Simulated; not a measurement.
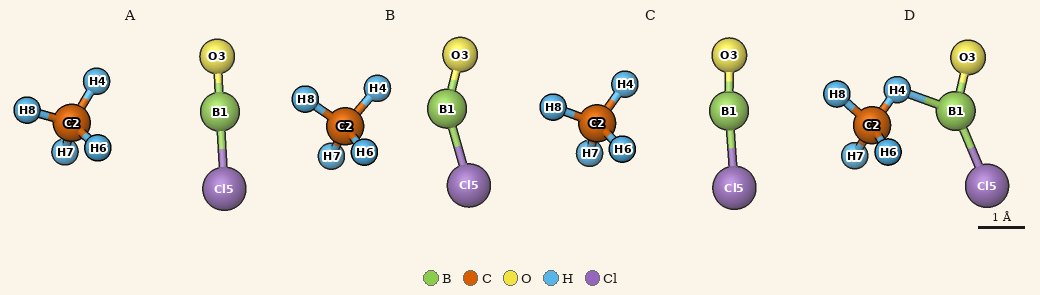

4 geometries from one relaxation of CH$_{4}$BClO (started from a transition state, displaced along its imaginary mode), in shuffled order. Style: ball-and-stick. Shown at a tilt.

Computed with RKS PBE0-D4/def2-TZVP. Settings: force threshold 0.005 eV/Å; at most 200 steps.

Put them in the order of the run, from the start to the converged end.

D, B, C, A. They are steps 0, 2, 5, 12, at +158.2 kJ/mol, +64.8 kJ/mol, +5.87 kJ/mol relative to the last. The atom that moves furthest after the best rigid fit is B1 (1.05 Å). Largest moves by element: B 1.05 Å, H 0.79 Å, O 0.69 Å, C 0.49 Å, Cl 0.42 Å. Near-neighbour distances that change, for instance: B1–H4 1.455 → 2.993 Å, B1–C2 2.017 → 3.536 Å, C2–H4 0.988 → 1.090 Å, B1–Cl5 1.778 → 1.680 Å. Bonds break: B1–H4 (1.45 → 2.99 Å). Bond angles that change, for instance: O3–B1–Cl5 141.2° → 179.6°, H4–C2–H8 88.9° → 109.4°, H4–C2–H6 117.8° → 109.7°. Over 11 accepted moves (12 points after the start) the energy falls by 158.2 kJ/mol. Largest force component: 5.7 eV/Å at the start, 0.0028 eV/Å at the end. The line search rejected the trial step at point 7 of the run, counted from 0.

The PBE0-D4/def2-TZVP run behind this (8 atoms in its input) took 21 s on 2 threads of Intel Xeon 6975P-C. Launch command: `dft run in.yaml --threads 2 --pin off --events-out ev --progress --plain --max-ram 4352MiB`. The host was shared, so the time is rough. The program was a development build.
